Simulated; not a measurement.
# CaB: a trial structure relaxed

Aim: relax a trial structure of CaB and see where it ends.

Method: DFT PBE, scalar-relativistic, plane waves, PAW.

## 1. The starting structure

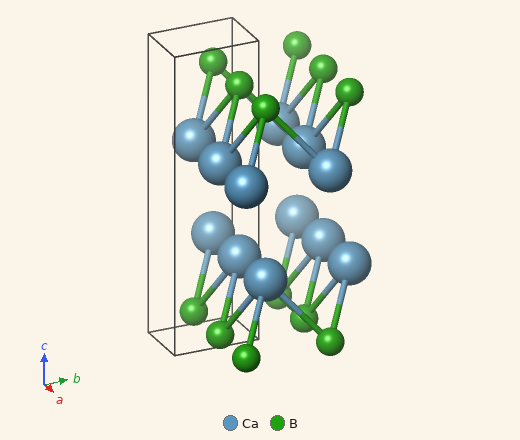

The starting structure, seen slightly off an axis (calcium blue, boron green). 3×2×1 cells are drawn.

Coordinates:

```cif
data_structure
_symmetry_space_group_name_H-M 'P 1'
_symmetry_Int_Tables_number 1
_cell_length_a 3.5401
_cell_length_b 3.5401
_cell_length_c 9.3833
_cell_angle_alpha 90.000
_cell_angle_beta 90.000
_cell_angle_gamma 120.000
_cell_volume 101.84
loop_
_atom_site_label
_atom_site_type_symbol
_atom_site_fract_x
_atom_site_fract_y
_atom_site_fract_z
_atom_site_occupancy
Ca1 Ca 0.33333 0.66667 0.32219 1
Ca2 Ca 0.66667 0.33333 0.67781 1
B1 B 0.33333 0.66667 0.89625 1
B2 B 0.66667 0.33333 0.10375 1
```

Recipe of the guess: close-packed layers stacked ABAB|A (P-3m1, No. 164). Lengths come from tabulated atomic sizes and are only a guess.

## 2. Probe: one point on a coarse mesh

input.yaml

```yaml
crystal:
  lattice:
    - [3.54008924, 0.0, 0.0]
    - [-1.77004462, 3.06580721, 0.0]
    - [0.0, 0.0, 9.38331397]
  atoms:
    - { symbol: Ca, position: [0.33333333, 0.66666667, 0.32219161] }
    - { symbol: Ca, position: [0.66666667, 0.33333333, 0.67780839] }
    - { symbol: B, position: [0.33333333, 0.66666667, 0.89624939] }
    - { symbol: B, position: [0.66666667, 0.33333333, 0.10375061] }
basis:
  ecutwfc: 420
kpoints:
  mp_grid: { grid: [6, 6, 2] }
hamiltonian:
  xc: pbe
scf:
  occupations: { method: gaussian, width: 0.1 }
  lower_state_search: "off"
output:
  forces: true
  stress: true
  eigenvalues: true
```

Launch:

```bash
> dft run input.yaml --threads 1 --pin off --max-ram 2048MiB --backend cpu --events-out ev --progress --plain --runs-dir out
```

The program printed, shortened:

```text
[...]
SCF converged after 8 iterations
Free energy (F): -3939.455299 eV
[...]
E sigma→0 (E₀):  -3939.442552 eV
Entropy (-TS):   -0.025493 eV (-6.373 meV/atom)
Fermi energy:    4.802938 eV
[...]
--- Forces (eV/Å), atoms counted from 1 ---
  atom   1  Ca    -0.00000000    -0.00000000    -0.99348131
  atom   2  Ca     0.00000000     0.00000000     0.99348131
  atom   3  B     -0.00000000    -0.00000000     1.43722549
  atom   4  B      0.00000000     0.00000000    -1.43722549
[...]
--- Stress (GPa, compression-positive) ---
       -2.316842       0.000000      -0.000000
        0.000000      -2.316842      -0.000000
       -0.000000      -0.000000     -13.437447
  P = ⅓ Tr σ = -6.0237 GPa (-60.237 kbar)
--- Band table (eV; the first three rows and the last of 14) ---
  k-point 0: bands = ["-36.5101", "-36.5030", "-17.5103", "-17.4278", "-17.4147", "-17.4147", "-17.4080", "-17.4080", "-2.6559", "-0.5177", "1.4353", "4.4411", "4.4858", "6.9054", "6.9055", "7.2185", "7.2185"]
[...]
```

It took 1.2 s on 1 thread of Arm Neoverse V2, shared host; peak memory 0.3 GiB.

The probe gives pressure -6.0 GPa, largest force 1.44 eV/Å, gap on this mesh none (metal). A guess like this is first relaxed loosely on the coarse mesh.

## 3. A loose first relaxation

input.yaml, as its differences from that of step 2:

```diff
@@ -23 +23,6 @@
   eigenvalues: true
+relax:
+  adjacent_minimum: "off"
+  f_tol: 0.04
+  max_steps: 70
+  cell: { stress_tol: 0.4 }
```

Launch:

```bash
> dft run input.yaml --threads 1 --pin off --max-ram 2048MiB --backend cpu --events-out ev --progress --plain --runs-dir out
```

The program printed:

```text
Warning: RAYON_NUM_THREADS=1 ignored (pool sized by the plan → 1); use --threads N
Engine: dft, aarch64-unknown-linux-gnu
Pseudopotentials: kind: paw
Pseudopotential: Ca, paw, valence charge 10, recommended cutoff 420 eV (normal), Ca.paw
Pseudopotential: B, paw, valence charge 3, recommended cutoff 420 eV (normal), B.paw
Functional definition: PBE
  parameter kappa = 0.804
  parameter beta = 0.06672455060314922
  exchange = pbe_x(kappa = kappa, mu = beta*pi^2/3)
  correlation = pbe_c(beta = beta)
Crystal: 4 atoms, lattice volume = 101.839 Å³
Basis set: ecut = 420 eV, 1993 PW (Γ), exchange–correlation on 48×48×128 points (8 copies of the dense FFT grid, shifted against one another)
Bands: 17, of which v1, the nominal top of the filled ones, is band 13 counted from 1 (12 counted from 0)
Symmetry: 12 space group operations
Space group: P-3m1 (ITA 164), of the structure as read, at distance tolerance 4.7e-5 Å
k-points: 14 of 72
Non-local potential: Ca, projectors of the file, l = 0: 3, l = 1: 2, l = 2: 2
Non-local potential: B, projectors of the file, l = 0: 2, l = 1: 2, l = 2: 1
PAW form: soft (Blöchl's): semilocal exchange-correlation on the pseudo side does not see the compensation charge
PAW one-centre angular grid: Ca, 110 points (default); XC on 64 Gauss nodes
PAW one-centre angular grid: B, 110 points (default); XC on 64 Gauss nodes
Initial density: superposition of atomic densities (neutral atoms: chi_scale 0, normalization atom), corrected by the library's trained network
Initial wavefunctions: pseudopotential atomic-orbital guess
Functional: x = pbe(κ = 0.804, μ = 0.2195149727645171), c = pbe(β = 0.06672455060314922)
SCF iter   1: F=—  HF=-3939.472086 eV  |F-HF|=—  |Δ(HF+E_count)|=         —  Δρ=5.42e-3  dr2=3.03e-1  ethr=1.77e-3  ⟨swp⟩=6.8  Hψ=1346  notcnv=0
preconditioner: auto → Resta (q_TF=auto, 2.173 Å⁻¹)  ε∞=9.5  [insulator: Δε(μ)=0.113 eV  Ē_g=3.996 eV  σ=0.100 eV  W_gap=0.57  n_scr=24 (ndim 8)  ℏωp=11.6 eV  f_vac=0.000  D(μ)=3.48/eV (n_scr^D=36)  ε∞_Penn≈9.5]
SCF iter   2: F=—  HF=-3939.458062 eV  |F-HF|=—  |Δ(HF+E_count)|=   1.40e-2  Δρ=2.80e-3  dr2=5.50e-2  ethr=1.17e-3  ⟨swp⟩=1.9  Hψ=370  notcnv=0  defer=1
preconditioner: auto → Kerker (q_TF=auto, 2.173 Å⁻¹)  [metal: Δε(μ)=0.037 eV  Ē_g=3.912 eV  σ=0.100 eV  W_gap=0.20  n_scr=24 (ndim 8)  ℏωp=11.6 eV  f_vac=0.000  D(μ)=5.54/eV (n_scr^D=50)]
SCF iter   3: F=—  HF=-3939.454973 eV  |F-HF|=—  |Δ(HF+E_count)|=   3.09e-3  Δρ=1.36e-3  dr2=2.59e-3  ethr=2.12e-4  ⟨swp⟩=1.1  Hψ=238  notcnv=0  defer=1
SCF iter   4: F=—  HF=-3939.455262 eV  |F-HF|=—  |Δ(HF+E_count)|=   2.88e-4  Δρ=2.60e-4  dr2=1.28e-4  ethr=9.94e-6  ⟨swp⟩=1.9  Hψ=275  notcnv=0  defer=1
SCF iter   5: F=—  HF=-3939.455267 eV  |F-HF|=—  |Δ(HF+E_count)|=   5.02e-6  Δρ=9.17e-5  dr2=5.60e-5  ethr=4.93e-7  ⟨swp⟩=2.1  Hψ=296  notcnv=0  defer=1
SCF iter   6: F=—  HF=-3939.455299 eV  |F-HF|=—  |Δ(HF+E_count)|=   3.22e-5  Δρ=3.01e-5  dr2=6.16e-6  ethr=2.15e-7  ⟨swp⟩=1.0  Hψ=238  notcnv=0  defer=1
SCF iter   7: F=—  HF=-3939.455299 eV  |F-HF|=—  |Δ(HF+E_count)|=   2.58e-7  Δρ=5.93e-6  dr2=1.19e-7  ethr=2.37e-8  ⟨swp⟩=1.0  Hψ=236  notcnv=0  defer=1
SCF iter   8: F=-3939.455299 eV  HF=-3939.455299 eV  |F-HF|=1.05e-9  |Δ(HF+E_count)|=   1.05e-8  Δρ=1.25e-6  dr2=4.26e-9  ethr=3.85e-10  ⟨swp⟩=5.6  Hψ=947  notcnv=0
SCF 1 converged in 8 iterations: F = -3939.455299 eV  dr2 = 4.26e-9
relax step   1: F+E_penalty+E_count = -3939.45529866 eV  Δ(F+E_penalty+E_count) = +0.000e0 eV  max|allowed force component| = 1.437e0 eV/Å  Δτ_max = 0.0000 Å  P = -6.024 GPa  Ω = 101.839 Å³  (8 SCF iters, dr2 threshold 1.00e-7 eV, accepted)
Crystal: 4 atoms, lattice volume = 95.469 Å³
Basis set: ecut = 420 eV, 1847 PW (Γ), exchange–correlation on 48×48×128 points (8 copies of the dense FFT grid, shifted against one another)
Initial density: handed on by an earlier stage of this run
Initial wavefunctions: those handed on with the density
SCF iter   1: F=—  HF=-3941.054951 eV  |F-HF|=—  |Δ(HF+E_count)|=         —  Δρ=1.71e-2  dr2=1.53e0  ethr=3.10e-3  ⟨swp⟩=7.1  Hψ=1397  notcnv=0
preconditioner: auto → Kerker (q_TF=auto, 2.197 Å⁻¹)  [metal: Δε(μ)=0.071 eV  Ē_g=4.249 eV  σ=0.100 eV  W_gap=0.36  n_scr=24 (ndim 8)  ℏωp=12.0 eV  f_vac=0.000  D(μ)=3.36/eV (n_scr^D=36)]
SCF iter   2: F=—  HF=-3940.920224 eV  |F-HF|=—  |Δ(HF+E_count)|=   1.35e-1  Δρ=7.48e-3  dr2=2.36e-1  ethr=3.10e-3  ⟨swp⟩=1.6  Hψ=366  notcnv=0
SCF iter   3: F=—  HF=-3940.893237 eV  |F-HF|=—  |Δ(HF+E_count)|=   2.70e-2  Δρ=1.86e-3  dr2=5.91e-3  ethr=9.07e-4  ⟨swp⟩=2.0  Hψ=290  notcnv=0
SCF iter   4: F=—  HF=-3940.892532 eV  |F-HF|=—  |Δ(HF+E_count)|=   7.05e-4  Δρ=4.76e-4  dr2=5.44e-4  ethr=2.27e-5  ⟨swp⟩=2.0  Hψ=316  notcnv=0
SCF iter   5: F=—  HF=-3940.892544 eV  |F-HF|=—  |Δ(HF+E_count)|=   1.20e-5  Δρ=1.38e-4  dr2=2.63e-5  ethr=2.09e-6  ⟨swp⟩=2.9  Hψ=369  notcnv=0
SCF iter   6: F=—  HF=-3940.892556 eV  |F-HF|=—  |Δ(HF+E_count)|=   1.15e-5  Δρ=3.26e-5  dr2=3.96e-6  ethr=1.01e-7  ⟨swp⟩=2.1  Hψ=300  notcnv=0  defer=1
SCF iter   7: F=—  HF=-3940.892556 eV  |F-HF|=—  |Δ(HF+E_count)|=   3.06e-8  Δρ=1.31e-5  dr2=6.53e-7  ethr=1.52e-8  ⟨swp⟩=1.9  Hψ=374  notcnv=0  defer=1
SCF iter   8: F=-3940.892556 eV  HF=-3940.892556 eV  |F-HF|=2.38e-8  |Δ(HF+E_count)|=   6.87e-8  Δρ=2.81e-6  dr2=3.69e-8  ethr=1.54e-9  ⟨swp⟩=4.9  Hψ=850  notcnv=0
SCF 2 converged in 8 iterations: F = -3940.892556 eV  dr2 = 3.69e-8
relax step   2: F+E_penalty+E_count = -3940.89255585 eV  Δ(F+E_penalty+E_count) = -1.437e0 eV  max|allowed force component| = 1.781e0 eV/Å  Δτ_max = 0.1987 Å  P = -7.062 GPa  Ω = 95.469 Å³  energy of the carried Pulay correction = +1.397e-3 eV  (8 SCF iters, dr2 threshold 4.00e-7 eV, accepted)
Crystal: 4 atoms, lattice volume = 88.748 Å³
Basis set: ecut = 420 eV, 1727 PW (Γ), exchange–correlation on 48×48×128 points (8 copies of the dense FFT grid, shifted against one another)
SCF iter   1: F=—  HF=-3942.459658 eV  |F-HF|=—  |Δ(HF+E_count)|=         —  Δρ=2.33e-2  dr2=3.98e0  ethr=3.10e-3  ⟨swp⟩=7.1  Hψ=1397  notcnv=0
preconditioner: auto → Kerker (q_TF=auto, 2.223 Å⁻¹)  [metal: Δε(μ)=0.093 eV  Ē_g=4.514 eV  σ=0.100 eV  W_gap=0.47  n_scr=22 (ndim 8)  ℏωp=12.5 eV  f_vac=0.000  D(μ)=2.73/eV (n_scr^D=24)]
SCF iter   2: F=—  HF=-3942.193324 eV  |F-HF|=—  |Δ(HF+E_count)|=   2.66e-1  Δρ=5.75e-3  dr2=1.46e-1  ethr=3.10e-3  ⟨swp⟩=1.9  Hψ=395  notcnv=0  defer=3
SCF iter   3: F=—  HF=-3942.182275 eV  |F-HF|=—  |Δ(HF+E_count)|=   1.10e-2  Δρ=2.65e-3  dr2=1.65e-2  ethr=5.61e-4  ⟨swp⟩=1.8  Hψ=254  notcnv=0  defer=4
SCF iter   4: F=—  HF=-3942.180142 eV  |F-HF|=—  |Δ(HF+E_count)|=   2.13e-3  Δρ=4.44e-4  dr2=2.50e-4  ethr=6.36e-5  ⟨swp⟩=2.4  Hψ=333  notcnv=0  defer=4
SCF iter   5: F=—  HF=-3942.180172 eV  |F-HF|=—  |Δ(HF+E_count)|=   3.01e-5  Δρ=1.24e-4  dr2=8.06e-5  ethr=9.63e-7  ⟨swp⟩=2.0  Hψ=285  notcnv=0  defer=4
SCF iter   6: F=—  HF=-3942.180173 eV  |F-HF|=—  |Δ(HF+E_count)|=   8.31e-7  Δρ=3.09e-5  dr2=2.20e-6  ethr=3.10e-7  ⟨swp⟩=1.1  Hψ=236  notcnv=0  defer=4
SCF iter   7: F=-3942.180173 eV  HF=-3942.180173 eV  |F-HF|=2.00e-8  |Δ(HF+E_count)|=   3.44e-7  Δρ=8.16e-6  dr2=7.14e-8  ethr=1.54e-9  ⟨swp⟩=6.6  Hψ=1132  notcnv=0
SCF 3 converged in 7 iterations: F = -3942.180173 eV  dr2 = 7.14e-8
relax step   3: F+E_penalty+E_count = -3942.18017339 eV  Δ(F+E_penalty+E_count) = -1.288e0 eV  max|allowed force component| = 1.815e0 eV/Å  Δτ_max = 0.1899 Å  P = -6.267 GPa  Ω = 88.748 Å³  energy of the carried Pulay correction = +2.974e-3 eV  (7 SCF iters, dr2 threshold 4.00e-7 eV, accepted)
[... 12 lines left out ...]
relax step   4: F+E_penalty+E_count = -3943.24022980 eV  Δ(F+E_penalty+E_count) = -1.060e0 eV  max|allowed force component| = 1.717e0 eV/Å  Δτ_max = 0.1950 Å  P = -4.015 GPa  Ω = 83.518 Å³  energy of the carried Pulay correction = +4.280e-3 eV  (8 SCF iters, dr2 threshold 4.00e-7 eV, accepted)
[... 14 lines left out ...]
relax step   5: F+E_penalty+E_count = -3943.54389888 eV  Δ(F+E_penalty+E_count) = -3.037e-1 eV  max|allowed force component| = 5.765e-1 eV/Å  Δτ_max = 0.1904 Å  P = -1.609 GPa  Ω = 80.506 Å³  energy of the carried Pulay correction = +5.066e-3 eV  (9 SCF iters, dr2 threshold 4.00e-7 eV, accepted)
[... 14 lines left out ...]
relax step   6: F+E_penalty+E_count = -3943.64750769 eV  Δ(F+E_penalty+E_count) = -1.036e-1 eV  max|allowed force component| = 3.125e-1 eV/Å  Δτ_max = 0.1917 Å  P = +3.141 GPa  Ω = 71.258 Å³  energy of the carried Pulay correction = +7.651e-3 eV  (10 SCF iters, dr2 threshold 4.00e-7 eV, accepted)
[... 13 lines left out ...]
relax step   7: F+E_penalty+E_count = -3943.68342499 eV  Δ(F+E_penalty+E_count) = -3.592e-2 eV  max|allowed force component| = 2.389e-1 eV/Å  Δτ_max = 0.1167 Å  P = +0.044 GPa  Ω = 75.952 Å³  energy of the carried Pulay correction = +6.306e-3 eV  (8 SCF iters, dr2 threshold 4.00e-7 eV, accepted)
[... 13 lines left out ...]
relax step   8: F+E_penalty+E_count = -3943.69675804 eV  Δ(F+E_penalty+E_count) = -1.333e-2 eV  max|allowed force component| = 4.244e-2 eV/Å  Δτ_max = 0.0694 Å  P = -0.337 GPa  Ω = 75.671 Å³  energy of the carried Pulay correction = +6.384e-3 eV  (7 SCF iters, dr2 threshold 4.00e-7 eV, accepted)
[... 10 lines left out ...]
relax step   9: F+E_penalty+E_count = -3943.69959000 eV  Δ(F+E_penalty+E_count) = -2.832e-3 eV  max|allowed force component| = 1.587e-2 eV/Å  Δτ_max = 0.0113 Å  P = +0.023 GPa  Ω = 75.340 Å³  energy of the carried Pulay correction = +6.477e-3 eV  (6 SCF iters, dr2 threshold 4.00e-7 eV, accepted)
Basis set: ecut = 420 eV, 1515 PW (Γ), exchange–correlation on 48×48×108 points (8 copies of the dense FFT grid, shifted against one another)
Initial wavefunctions: pseudopotential atomic-orbital guess (no wavefunctions were taken with the density)
iter 1 solved again at ethr=5.93e-7 eV; its pass at ethr=3.10e-3 eV (dr2=1.54e-4 eV) is discarded
SCF iter   1: F=—  HF=-3943.696886 eV  |F-HF|=—  |Δ(HF+E_count)|=         —  Δρ=2.30e-4  dr2=5.23e-6  ethr=5.93e-7  ⟨swp⟩=2.9  Hψ=2013  notcnv=0
preconditioner: auto → none  [insulator: Δε(μ)=0.262 eV  Ē_g=4.541 eV  σ=0.100 eV  W_gap=0.57  n_scr=10 (ndim 8)  ℏωp=13.5 eV  f_vac=0.000  D(μ)=3.54/eV (n_scr^D=36)  ε∞_Penn≈9.9]
SCF iter   2: F=—  HF=-3943.696842 eV  |F-HF|=—  |Δ(HF+E_count)|=   4.43e-5  Δρ=1.14e-4  dr2=1.39e-6  ethr=2.01e-8  ⟨swp⟩=2.6  Hψ=404  notcnv=0
SCF iter   3: F=—  HF=-3943.696847 eV  |F-HF|=—  |Δ(HF+E_count)|=   5.52e-6  Δρ=3.49e-5  dr2=3.97e-7  ethr=5.35e-9  ⟨swp⟩=2.1  Hψ=313  notcnv=0
SCF iter   4: F=—  HF=-3943.696848 eV  |F-HF|=—  |Δ(HF+E_count)|=   6.51e-7  Δρ=3.63e-6  dr2=6.28e-8  ethr=1.53e-9  ⟨swp⟩=2.1  Hψ=323  notcnv=0
SCF iter   5: F=—  HF=-3943.696848 eV  |F-HF|=—  |Δ(HF+E_count)|=   3.68e-9  Δρ=1.92e-6  dr2=7.51e-9  ethr=2.42e-10  ⟨swp⟩=2.4  Hψ=323  notcnv=0
SCF iter   6: F=-3943.696848 eV  HF=-3943.696848 eV  |F-HF|=4.19e-10  |Δ(HF+E_count)|=  5.68e-10  Δρ=4.19e-7  dr2=4.90e-10  ethr=9.85e-12  ⟨swp⟩=4.6  Hψ=811  notcnv=0
SCF 10 converged in 6 iterations: F = -3943.696848 eV  dr2 = 4.90e-10
relax step  10: F+E_penalty+E_count = -3943.69684802 eV  Δ(F+E_penalty+E_count) = +2.742e-3 eV  max|allowed force component| = 1.583e-2 eV/Å  Δτ_max = 0.0000 Å  P = -0.017 GPa  Ω = 75.340 Å³  stress off target by 5.13e-2 GPa  SCF on the basis re-selected at this cell (its energy is not comparable with the rows above)  (6 SCF iters)
basis re-selected at this cell: Δ(F+E_penalty+E_count) = +2.742e-3 eV, ΔP = -0.040 GPa vs the last step (what re-selecting the basis moved, of the pressure what is left beyond the Pulay correction that the steps carried, after the strain that the cell walked since its last selection, with what the two solves' SCF thresholds leave and, on support functions, any second-order correction that the steps lacked; it is no measure of the basis error at this ecutwfc). The dense FFT grid was sized anew with the basis: this SCF ran on 24×24×54 points, the steps before it on 24×24×64, so part of this shift can come from that change (see relax.cell in the input reference). This SCF's stress stands 5.13e-2 GPa from its target on what of the cell is left free (relax.cell.stress_tol is 4.00e-1 GPa) and its largest allowed force component is 1.58e-2 eV/Å (relax.f_tol is 4.00e-2 eV/Å): within both
SCF converged after 6 iterations
Free energy (F): -3943.696848 eV
Harris-Foulkes:  -3943.696848 eV  (|F-HF|=4.19e-10)
Internal energy: -3943.679150 eV  (E = F + TS)
E sigma→0 (E₀):  -3943.687999 eV
Entropy (-TS):   -0.017698 eV (-4.425 meV/atom)
Fermi energy:    7.593442 eV
--- Per-component energies (eV) ---
  E_band       = -266.086414
  E_kinetic    = 646.527092
  E_local      = -1520.660936  (includes V_loc(G=0)·N_el)
  E_nonlocal   = 152.224780
  E_hartree    = 502.876719
  E_xc         = -336.230718
  E_vxc        = -415.454123  (∫ρ·V_xc dr)
  E_paw        = -1873.807658  (= ΣΔE_a)
  E_vpaw       = -134.476797  (= ΣTr[D̂ρ^β])
  E_aug_tail   = -0.000018  (compensation charges beyond the density's cutoff)
  E_ewald      = -1514.608411
  E_smearing   = -0.017698  (= −TS)
  E_closure    = -0.000000  (closes the sum)
  Σ components = -3943.696848   (vs F -3943.696848, Δ=0.00e0)
--- Forces (eV/Å), atoms counted from 1 ---
  atom   1  Ca     0.00000000    -0.00000000     0.00783667
  atom   2  Ca    -0.00000000     0.00000000    -0.00783667
  atom   3  B     -0.00000000     0.00000000    -0.01582918
  atom   4  B      0.00000000    -0.00000000     0.01582918
  max |Σ_I F_I| component: 1.11e-16 eV/Å
--- Stress (GPa, compression-positive) ---
        0.000161      -0.000000       0.000000
       -0.000000       0.000161       0.000000
        0.000000       0.000000      -0.051280
  P = ⅓ Tr σ = -0.0170 GPa (-0.170 kbar)
--- Band table (eV; the first three rows and the last of 14) ---
  k-point 0: bands = ["-33.5553", "-33.5433", "-14.5726", "-14.4318", "-14.3887", "-14.3887", "-14.3802", "-14.3802", "-2.2018", "3.6276", "4.2905", "7.2521", "8.2610", "8.2610", "8.3679", "10.5056", "10.5056"]
  k-point 1: bands = ["-33.5551", "-33.5435", "-14.5575", "-14.4476", "-14.3883", "-14.3883", "-14.3805", "-14.3805", "-2.1732", "2.9691", "5.8732", "6.0516", "8.2550", "8.2550", "8.6427", "10.5965", "10.5965"]
  k-point 2: bands = ["-33.5343", "-33.5238", "-14.5467", "-14.5365", "-14.5199", "-14.4224", "-14.4132", "-14.4110", "-1.8138", "4.0971", "4.8337", "6.5186", "7.6232", "7.7550", "8.4652", "9.7786", "10.0959"]
  k-point 13: bands = ["-33.4574", "-33.4574", "-14.7879", "-14.7836", "-14.7836", "-14.7634", "-14.3853", "-14.3853", "1.7519", "1.7519", "3.8558", "7.1781", "7.1781", "7.9992", "8.8895", "8.8895", "9.3379"]
--- Relaxed structure (9 steps of the walk, 9 accepted, 1 SCFs on fresh bases) ---
  F+E_penalty+E_count = -3943.69684802 eV   max|allowed force component| = 1.583e-2 eV/Å   (the final SCF, on the basis selected at the relaxed cell)
  cell:  # Å, volume = 75.3396 Å³
    - [3.2983759082312347, 5.998584769142462e-67, 3.4066410932392644e-33]
    - [-1.6491879541156174, 2.8564773277588196, -6.255115898886619e-33]
    - [-7.481666974650409e-33, -1.2576940172903706e-32, 7.996365514416767]
  atoms:
    - { symbol: Ca, position: [0.33333333333333337, 0.6666666666666667, 0.2961468946476421] }
    - { symbol: Ca, position: [0.6666666666666665, 0.33333333333333337, 0.7038531053523577] }
    - { symbol: B, position: [0.33333333333333337, 0.6666666666666667, 0.9834807864205961] }
    - { symbol: B, position: [0.6666666666666665, 0.33333333333333337, 0.01651921357940397] }
```

Run time: 14 s. Hardware: 1 thread of Arm Neoverse V2, shared host; peak memory 0.33 GiB.

The steps of the relaxation:

```
step  energy from step 1 (eV/cell)  largest force component (eV/Å)  pressure (GPa)  volume (Å³)
   1                        0.0000                          1.4372           -6.02       101.84
   2                       -1.4373                          1.7810           -7.06        95.47
   3                       -2.7249                          1.8154           -6.27        88.75
   4                       -3.7849                          1.7166           -4.01        83.52
   5                       -4.0886                          0.5765           -1.61        80.51
   6                       -4.1922                          0.3125            3.14        71.26
   7                       -4.2281                          0.2389            0.04        75.95
   8                       -4.2415                          0.0424           -0.34        75.67
   9                       -4.2443                          0.0159            0.02        75.34
  10                       -4.2415                          0.0158           -0.02        75.34
```

Step 1 is the start. Step 10 repeats the geometry before it on a plane-wave basis chosen anew for that cell, so its energy need not be comparable with the rows above.

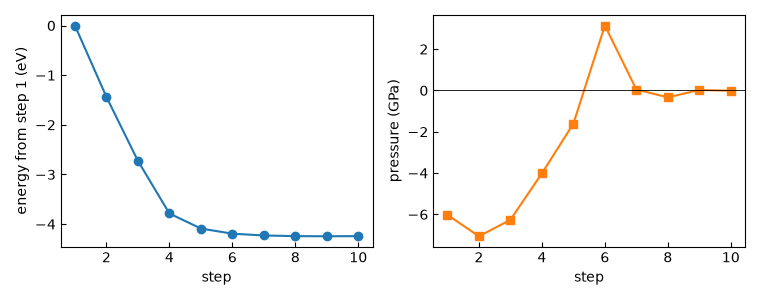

Energy and pressure along the relaxation.

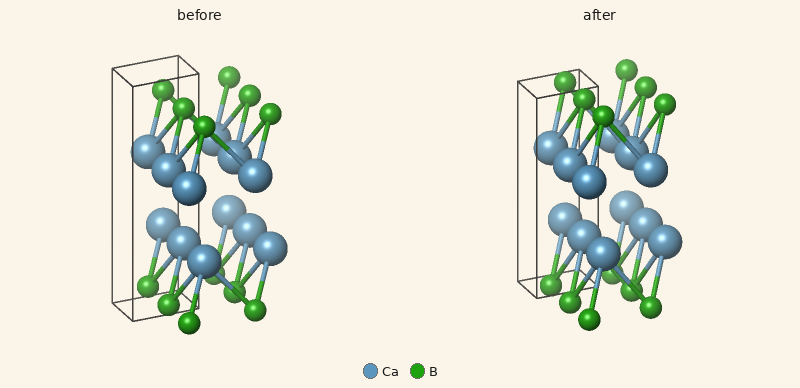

The structure before (left) and after (right) the relaxation, drawn at the same scale.

|  | before | after | change |
| --- | --- | --- | --- |
| a (Å) | 3.540 | 3.298 | -6.8 % |
| b (Å) | 3.540 | 3.298 | -6.8 % |
| c (Å) | 9.383 | 7.996 | -14.8 % |
| volume (Å³/atom) | 25.46 | 18.83 | -26.0 % |
| shortest distance (Å) | 2.823 | 1.923 | -31.9 % |
| space group (0.01 Å) | P-3m1 | P-3m1 | same |

The run keeps the 12 symmetry operations of the start, so it could not have lowered the symmetry.

(Continued in part 2 of 2.)
